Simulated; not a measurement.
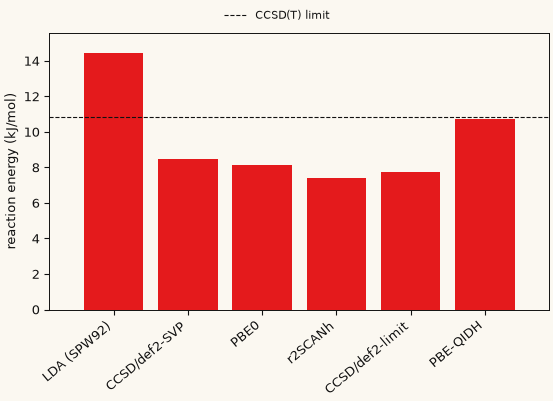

Electronic reaction energy of Si₃NH₆Br ([SiH3]N([SiH3])[Si]Br) [singlet] + BNH₃F (NBF) → SiNH₂Br (N[Si]Br) [singlet] + BSi₂NH₇F (FBN([SiH3])[SiH3]) (SMILES in brackets) at several levels (functionals in def2-TZVPP unless a basis is named), isolated molecules at PBE0-D4 triple-zeta geometries, minima by their frequencies, no zero-point or thermal terms. The line is frozen-core CCSD(T) at the basis limit (MP2 extrapolated from triple and quadruple zeta, plus CCSD(T) less MP2 in a smaller set). PBE-QIDH holds a correlation term that converges slowly with the basis, so part of the distance to the limit is basis error. No dispersion term is added to PBE-QIDH. The distance of CCSD/def2-SVP to the limit includes basis error.

Q: What do zero-point energy and temperature add?

A: Zero-point change −1.2 kJ/mol; at 298.15 K and 1 bar the CCSD(T) limit plus thermal terms gives an enthalpy of reaction of 9.4 and a free energy of 6.9 kJ/mol (harmonic PBE0-D4 modes, ideal gas).

Q: Give the values.

A:
| level | kJ/mol | less CCSD(T) limit |
| --- | --- | --- |
| LDA (SPW92) | 14.4 | 3.6 |
| CCSD/def2-SVP | 8.5 | −2.3 |
| PBE0 | 8.1 | −2.7 |
| r2SCANh | 7.4 | −3.4 |
| CCSD/def2-limit | 7.8 | −3.1 |
| PBE-QIDH | 10.7 | −0.1 |
| CCSD(T) limit | 10.8 | 0.0 |

Note: no scalar relativity up to krypton; outer-core shells are correlated without core-valence functions, which makes the correlated values less sure; one conformer of each flexible molecule.
